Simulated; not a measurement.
## TlCl (model cell, started as NiAs type): phonon inputs changed

Aim: a phonon run on TlCl (model cell, started as NiAs type) at the usual settings, then tests of other inputs against it.

Main program and level: unnamed code; DFT PBEsol, scalar-relativistic, plane waves, PAW; PAW set soft_1.

The structure was built from a prototype and need not be the compound's stable phase.

### 1. The structure

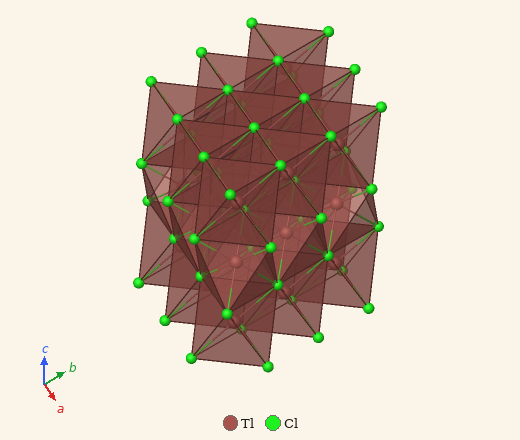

The cell as given, slightly off an axis (thallium brown, chlorine green). 2×2×1 cells are drawn. Some periodic images of atoms are drawn too.

### 2. Modes at Γ

The cell comes from relaxations at this level that are not shown. The zone centre comes first: it holds the modes that light can see, as far as symmetry allows. The response to a homogeneous field gives the Born charges and the dielectric tensor, and its change with displacement the Raman tensors.

Contents of input.yaml:

```yaml
crystal:
  lattice:
    - [4.3475330596, 0.0, 0.0]
    - [-2.1737665298, 3.7650740734, 0.0]
    - [0.0, 0.0, 7.7244658152]
  atoms:
    - { symbol: Tl, position: [0.0, 0.0, 0.0] }
    - { symbol: Tl, position: [0.0, 0.0, 0.5] }
    - { symbol: Cl, position: [0.3333333333, 0.6666666667, 0.25] }
    - { symbol: Cl, position: [0.6666666667, 0.3333333333, 0.75] }
kpoints:
  mp_grid: { grid: [9, 9, 6] }
hamiltonian:
  xc: pbesol
  pseudopotentials: { kind: paw, paw: { folder: soft_1 }, xc_functional: pbe }
scf:
  occupations: { method: fixed }
output:
  eigenvalues: true
phonons:
  method: dfpt
  dielectric: true
  rigid_motions: translations
  raman: true
```

On the command line:

```bash
> dft run input.yaml --threads 4 --pin off --max-ram 10240MiB --backend cpu --events-out ev --progress --plain --runs-dir out
```

Numbers of over 12 decimals in the logs are rounded to 6 here.

The log of the run:

```text
Engine: dft, x86_64-unknown-linux-gnu
Pseudopotentials: kind: paw
Pseudopotential: Tl, paw, valence charge 13, recommended cutoff 420 eV (normal), soft_1/Tl.paw
Pseudopotential: Cl, paw, valence charge 7, recommended cutoff 420 eV (normal), soft_1/Cl.paw
Functional definition: PBEsol
  exchange = pbesol_x
  correlation = pbesol_c
Crystal: 4 atoms, lattice volume = 126.440 Å³
Basis set: ecut = 420 eV, 2467 PW (Γ), exchange–correlation on 60×60×108 points (8 copies of the dense FFT grid, shifted against one another)
Bands: 24, of which v1, the nominal top of the filled ones, is band 20 counted from 1 (19 counted from 0)
Symmetry: 24 space group operations
k-points: 140 of 486 (irreducible under 2 space group operations, time reversal used)
Non-local potential: Tl, projectors of the file, l = 0: 2, l = 1: 2, l = 2: 2, l = 3: 1
Non-local potential: Cl, projectors of the file, l = 0: 2, l = 1: 2, l = 2: 1
PAW form: soft (Blöchl's): semilocal exchange-correlation on the pseudo side does not see the compensation charge
PAW frozen core: Tl, regenerated for the run's functional, and the local potential with it (the file was generated under x = pbe(κ = 0.804, μ = 0.219515), c = pbe(β = 0.066725))
PAW frozen core: Cl, regenerated for the run's functional, and the local potential with it (the file was generated under x = pbe(κ = 0.804, μ = 0.219515), c = pbe(β = 0.066725))
PAW one-centre angular grid: Tl, 590 points (default); XC on 64 Gauss nodes
PAW one-centre angular grid: Cl, 110 points (default); XC on 64 Gauss nodes
Initial density: superposition of atomic densities (chi_scale 0.1, normalization cell, long waves kept (reshape's long-wave potential 0.00 eV rms))
Initial wavefunctions: pseudopotential atomic-orbital guess
Functional: x = pbesol(κ = 0.804, μ = 0.123457), c = pbesol(β = 0.046)
SCF iter   1: F=—  HF=-24721.966048 eV  |F-HF|=—  |Δ(HF+E_count)|=         —  Δρ=4.12e-2  dr2=4.00e0  ethr=3.10e-3  ⟨swp⟩=5.0  Hψ=13463  notcnv=0  defer=212
preconditioner: auto → Resta (q_TF=auto, 2.252 Å⁻¹)  ε∞=4.0  [insulator: Δε(μ)=1.031 eV  Ē_g=12.105 eV  n_scr=22 (ndim 8)  ℏωp=20.9 eV  f_vac=0.023  ε∞_Penn≈4.0]
SCF iter   2: F=—  HF=-24720.710897 eV  |F-HF|=—  |Δ(HF+E_count)|=    1.26e0  Δρ=1.05e-2  dr2=2.92e-1  ethr=3.10e-3  ⟨swp⟩=3.0  Hψ=8005  notcnv=0  defer=221
SCF iter   3: F=—  HF=-24720.612889 eV  |F-HF|=—  |Δ(HF+E_count)|=   9.80e-2  Δρ=4.64e-3  dr2=4.51e-2  ethr=7.31e-4  ⟨swp⟩=3.8  Hψ=7441  notcnv=0  defer=275
SCF iter   4: F=—  HF=-24720.602054 eV  |F-HF|=—  |Δ(HF+E_count)|=   1.08e-2  Δρ=9.22e-4  dr2=2.22e-3  ethr=1.13e-4  ⟨swp⟩=3.1  Hψ=6180  notcnv=0  defer=278
SCF iter   5: F=—  HF=-24720.603156 eV  |F-HF|=—  |Δ(HF+E_count)|=   1.10e-3  Δρ=3.70e-4  dr2=2.81e-4  ethr=5.55e-6  ⟨swp⟩=2.0  Hψ=4822  notcnv=0  defer=278
SCF iter   6: F=—  HF=-24720.603686 eV  |F-HF|=—  |Δ(HF+E_count)|=   5.30e-4  Δρ=7.41e-5  dr2=9.92e-6  ethr=7.02e-7  ⟨swp⟩=2.0  Hψ=4870  notcnv=0  defer=278
SCF iter   7: F=—  HF=-24720.603720 eV  |F-HF|=—  |Δ(HF+E_count)|=   3.42e-5  Δρ=1.84e-5  dr2=4.42e-7  ethr=2.48e-8  ⟨swp⟩=2.0  Hψ=5883  notcnv=0  defer=98
SCF iter   8: F=—  HF=-24720.603719 eV  |F-HF|=—  |Δ(HF+E_count)|=   8.50e-7  Δρ=3.95e-6  dr2=1.87e-8  ethr=1.10e-9  ⟨swp⟩=2.1  Hψ=6098  notcnv=0  defer=5
SCF iter   9: F=—  HF=-24720.603719 eV  |F-HF|=—  |Δ(HF+E_count)|=   2.15e-8  Δρ=5.57e-7  dr2=5.92e-10  ethr=4.67e-11  ⟨swp⟩=2.0  Hψ=5884  notcnv=0  defer=5
SCF iter  10: F=-24720.603719 eV  HF=-24720.603719 eV  |F-HF|=1.82e-11  |Δ(HF+E_count)|=   1.01e-9  Δρ=1.43e-7  dr2=3.75e-11  ethr=1.00e-12  ⟨swp⟩=9.5  Hψ=22699  notcnv=0
SCF 1 converged in 10 iterations: F = -24720.603719 eV  dr2 = 3.75e-11
  greatest PAW one-centre occupation: 0.967 electrons in one spin orbital (limit 2), on the Tl atom at site 0 (counted from 0), in its partial waves of l = 2
NSCF: frozen V_eff on 4 k-points
DFPT response loops at Γ: preconditioner auto → Resta (q_TF=auto, 2.252 Å⁻¹)  ε∞=5.8 (no band partly filled); β = 1.00, the filter's whole step (`scf.mixing.beta` (0.50) is not read by the response loops at its default; to damp them type it under 1.00, their step now; it binds the ground state too); Broyden in place of MSR1
── the response to a field inside a basis, on 10×10×6 k-points: an SCF that follows is theirs, and a resumed run solves both again ──
Bands: 21, of which v1, the nominal top of the filled ones, is band 20 counted from 1 (19 counted from 0)
k-points: 90
Initial density: handed on by an earlier stage of this run
Initial wavefunctions: pseudopotential atomic-orbital guess (no wavefunctions were taken with the density)
Eigensolver: Dense (90 Hₖ)
SCF iter   1: F=—  HF=-24720.594980 eV  |F-HF|=—  |Δ(HF+E_count)|=         —  Δρ=9.87e-5  dr2=2.26e-6  ethr=1.00e-1
preconditioner: auto → Resta (q_TF=auto, 2.252 Å⁻¹)  ε∞=5.0  [insulator: Δε(μ)=1.881 eV  Ē_g=10.509 eV  n_scr=22 (ndim 8)  ℏωp=20.9 eV  f_vac=0.070  ε∞_Penn≈5.0]
SCF iter   2: F=—  HF=-24720.594982 eV  |F-HF|=—  |Δ(HF+E_count)|=   2.04e-6  Δρ=5.08e-5  dr2=5.73e-7  ethr=5.65e-9
SCF iter   3: F=—  HF=-24720.594983 eV  |F-HF|=—  |Δ(HF+E_count)|=   9.09e-7  Δρ=5.33e-6  dr2=1.16e-8  ethr=1.43e-9
SCF iter   4: F=—  HF=-24720.594983 eV  |F-HF|=—  |Δ(HF+E_count)|=   1.01e-8  Δρ=8.12e-7  dr2=7.93e-10  ethr=2.91e-11
SCF iter   5: F=-24720.594983 eV  HF=-24720.594983 eV  |F-HF|=5.82e-11  |Δ(HF+E_count)|=  6.37e-10  Δρ=1.41e-7  dr2=3.57e-11  ethr=1.98e-12
SCF 1 converged in 5 iterations: F = -24720.594983 eV  dr2 = 3.57e-11
  greatest PAW one-centre occupation: 0.967 electrons in one spin orbital (limit 2), on the Tl atom at site 1 (counted from 0), in its partial waves of l = 2
DFPT response loops at Γ: preconditioner auto → Resta (q_TF=auto, 2.252 Å⁻¹)  ε∞=5.6 (no band partly filled); β = 1.00, the filter's whole step (`scf.mixing.beta` (0.50) is not read by the response loops at its default; to damp them type it under 1.00, their step now; it binds the ground state too); Broyden in place of MSR1
DFPT response loops at Γ: mixed as the last ones told, above
SCF converged after 10 iterations
Free energy (F): -24720.603719 eV
Harris-Foulkes:  -24720.603719 eV  (|F-HF|=1.82e-11)
Internal energy: -24720.603719 eV  (E = F + TS)
E sigma→0 (E₀):  -24720.603719 eV
Fermi energy:    4.544130 eV
--- Per-component energies (eV) ---
  E_band       = -122.565254
  E_kinetic    = 834.362276
  E_local      = -2512.751987  (includes V_loc(G=0)·N_el)
  E_nonlocal   = 699.488129
  E_hartree    = 909.370572
  E_xc         = -582.959028
  E_vxc        = -479.619916  (∫ρ·V_xc dr)
  E_paw        = -21355.259902  (= ΣΔE_a)
  E_vpaw       = -482.785140  (= ΣTr[D̂ρ^β])
  E_aug_tail   = 0.000133  (compensation charges beyond the density's cutoff)
  E_ewald      = -2713.087442
  E_core_change = 0.233530  (= ΣΔE_core)
  E_smearing   = -0.000000  (= −TS)
  E_closure    = -0.000000  (closes the sum)
  Σ components = -24720.603719   (vs F -24720.603719, Δ=0.00e0)
--- Band table (eV; the first three rows and the last of 140) ---
  k-point 0: bands = [... 16 lower, 2.3413, 2.5480, 2.5480, 4.5441, 6.3251, 9.8000, 9.8000, 10.6218]
  k-point 1: bands = [... 16 lower, 2.3556, 2.5346, 2.5346, 4.2663, 6.6905, 9.8304, 9.8304, 10.5232]
  k-point 2: bands = [... 16 lower, 2.4976, 2.4976, 2.6341, 3.7272, 7.4892, 9.6031, 9.9250, 9.9250]
  k-point 139: bands = [... 16 lower, 2.1192, 2.1192, 3.3763, 3.3763, 7.7867, 7.7867, 9.1865, 9.1865]
--- Phonons (Γ-DFPT): 4 representative perturbations + reference, on 140 of 486 k-points (Σ response iterations 12) ---
  k mesh reduced under 2 symmetry operations, with k and −k counted as one. Each operation leaves every solved perturbation unchanged. A smaller set is not considered because the run solves the response to a homogeneous field
  ASR residual: 9.434e-5 → 0.000e0 eV/Å²; symmetrization residual: 2.381e-5 eV/Å²
  ASR residual per site (eV/Å²): 9.43e-5 9.43e-5 5.75e-5 5.75e-5
  Γ frequencies (cm⁻¹): 0.00 0.00 0.00 26.53 26.53 70.43 73.12 79.75 79.75 108.62 108.62 160.64
  ε∞ (high-frequency dielectric tensor):
        4.370506     0.000000     0.000000
        0.000000     4.370506     0.000000
        0.000000     0.000000     5.064358
  ε⁰ (static dielectric tensor: ions relaxed, cell fixed):
       16.906345     0.000000    -0.000000
        0.000000    16.906345    -0.000000
       -0.000000    -0.000000    28.266619
  ε⁰ − ε∞ (ionic part):
       12.535839     0.000000    -0.000000
        0.000000    12.535839    -0.000000
       -0.000000    -0.000000    23.202261
  softest optical mode at Γ: 26.53 cm⁻¹; the repairs (sum rule, projections) moved no ω² at Γ by more than (1.62 cm⁻¹)²
  Born effective charges Z* (e; rows j = field, columns β = displacement):
    site 0:
         1.75905    0.00000   -0.00000
         0.00000    1.75905   -0.00000
         0.00000   -0.00000    2.11365
    site 1:
         1.75905    0.00000    0.00000
         0.00000    1.75905    0.00000
        -0.00000    0.00000    2.11365
    site 2:
        -1.75905   -0.00000   -0.00000
        -0.00000   -1.75905    0.00000
         0.00000    0.00000   -2.11365
    site 3:
        -1.75905    0.00000   -0.00000
         0.00000   -1.75905    0.00000
         0.00000    0.00000   -2.11365
  Z* charge neutrality: 3.141e-3 e pre-enforcement
  solved inside a basis spanned on kpoints, on 10×10×6 k-points transformed towards the longest dipole: ε∞ is read to err by 1.8e-2, Z* by 1.7e-2 e (field_mesh: kpoints solves on kpoints); Z* is corrected for what the basis lacks
  Raman tensors (in the event stream and the table raman_tensors.tsv): an entry may err by 3.8e-3 Å², one of the second-order susceptibility by 4.4e-20 pm/V (basis, points and sum rule); their sum over the sites missed zero by 8.882e-16 Å² ahead of its enforcement
  optical modes at Γ without the LO–TO term, one row a degenerate level:
      ω (cm⁻¹)  modes    IR ((D/Å)²/amu)  static Raman (Å⁴/amu)  depolarisation
         26.53      2             0.0000                 0.0000               —
         70.43      1             6.8235                 0.0000               —
         73.12      1             0.0000                 0.0000               —
         79.75      2             9.4521                 0.0000               —
        108.62      2             0.0000               149.0685           0.750
        160.64      1             0.0000                 0.0000               —
  optical modes at Γ + LO–TO along q̂ = [1.0000, 0.0000, 0.0000]:
      ω (cm⁻¹)  modes    IR ((D/Å)²/amu)  static Raman (Å⁴/amu)  depolarisation
         26.53      2             0.0000                 0.0000               —
         70.43      1             6.8235                 0.0000               —
         73.12      1             0.0000                 0.0000               —
         79.75      1             4.7261                 0.0000               —
        108.62      2             0.0000               149.0685           0.750
        156.84      1             4.7261                 0.0000               —
        160.64      1             0.0000                 0.0000               —
  optical modes at Γ + LO–TO along q̂ = [0.0000, 1.0000, 0.0000]:
      ω (cm⁻¹)  modes    IR ((D/Å)²/amu)  static Raman (Å⁴/amu)  depolarisation
         26.53      2             0.0000                 0.0000               —
         70.43      1             6.8235                 0.0000               —
         73.12      1             0.0000                 0.0000               —
         79.75      1             4.7261                 0.0000               —
        108.62      2             0.0000               149.0685           0.750
        156.84      1             4.7261                 0.0000               —
        160.64      1             0.0000                 0.0000               —
  optical modes at Γ + LO–TO along q̂ = [0.0000, 0.0000, 1.0000]:
      ω (cm⁻¹)  modes    IR ((D/Å)²/amu)  static Raman (Å⁴/amu)  depolarisation
         26.53      2             0.0000                 0.0000               —
         73.12      1             0.0000                 0.0000               —
         79.75      2             9.4521                 0.0000               —
        108.62      2             0.0000               149.0685           0.750
        160.64      1             0.0000                 0.0000               —
        166.40      1             6.8235                 0.0000               —
```

It took 3.9 min on 4 threads of Intel Xeon Platinum 8488C (Sapphire Rapids), shared host; peak memory 2.3 GiB.

Reading the cycles: dr2 is the Hartree energy of the density residual (eV), the measure of convergence; HF is the Harris–Foulkes estimate of the energy, which meets the free energy F at convergence.

This step gave:

```
gap on the k-mesh                                       : 1.781 eV
volume per atom                                         : 31.61 Å³
sum-rule residual before enforcement                    : 9.43e-5 eV/Å²
miss of the charge sum rule                             : 0.003141 e
estimated error of the dielectric tensor                : 0.01760
estimated error of the Born charges                     : 0.01733 e
point group                                             : 6/mmm
highest optical mode at the zone centre (no LO-TO term) : 160.6 cm⁻¹
lowest optical zone-centre mode                         : 26.53 cm⁻¹
mean high-frequency dielectric constant                 : 4.602
largest Born charge (third of the trace)                : 1.877 e
mean static dielectric constant                         : 20.69
top of the zone-centre spectrum with the field          : 166.4 cm⁻¹
```

Without the LO-TO term. Patterns of degenerate modes are one choice out of their space. Modes at Γ, with each element's share of the kinetic energy:

```csv
mode,frequency (cm⁻¹),symmetry,Tl %,Cl %
1,0.0,acoustic,85,15
2,0.0,acoustic,85,15
3,0.0,acoustic,85,15
4,26.5,E2u,100,0
5,26.5,E2u,100,0
6,70.4,A2u,15,85
7,73.1,B2u,100,0
8,79.8,E1u,15,85
9,79.8,E1u,15,85
10,108.6,E2g,0,100
11,108.6,E2g,0,100
12,160.6,B1g,0,100
```

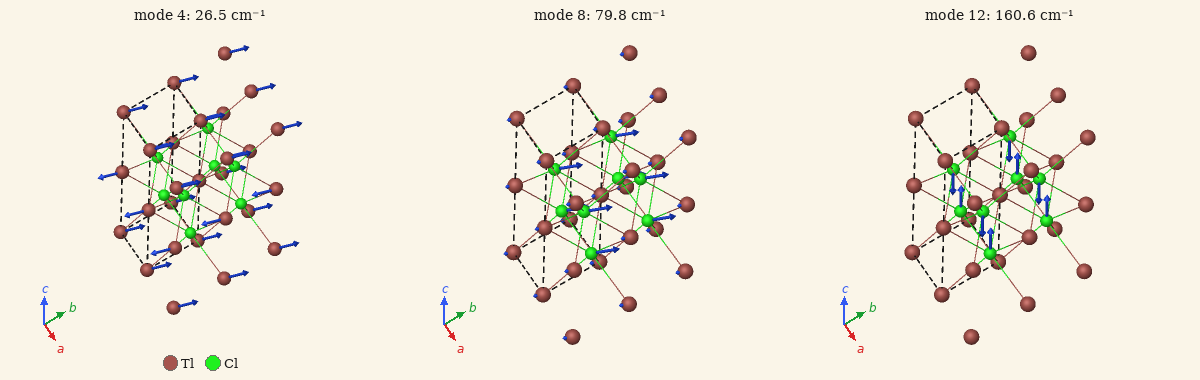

Displacement patterns of modes 4, 8 and 12 at Γ; arrows are exaggerated. Bonds to atoms that aren't drawn are left out. 2×2×1 cells are drawn. Some periodic images of atoms are drawn too.

Before it was imposed, the acoustic sum rule was missed by 9.4e-5 eV/Å² and the charge sum rule by 0.0031 e. Small misses are needed for a sound result but don't prove that mesh and cutoff are converged. The lowest optical mode is real, 26.5 cm⁻¹.

(Continued in part 2 of 3.)

[Logs are printed without paths, hosts, clocks, repeated set-up lines and the standing remarks that a program may print on its own settings, such as how far it seeks lower states.]

[Hosts, paths, dates, database ids (printed as entryN), source tags and the programs' standing remarks are cut or masked in the printed files.]
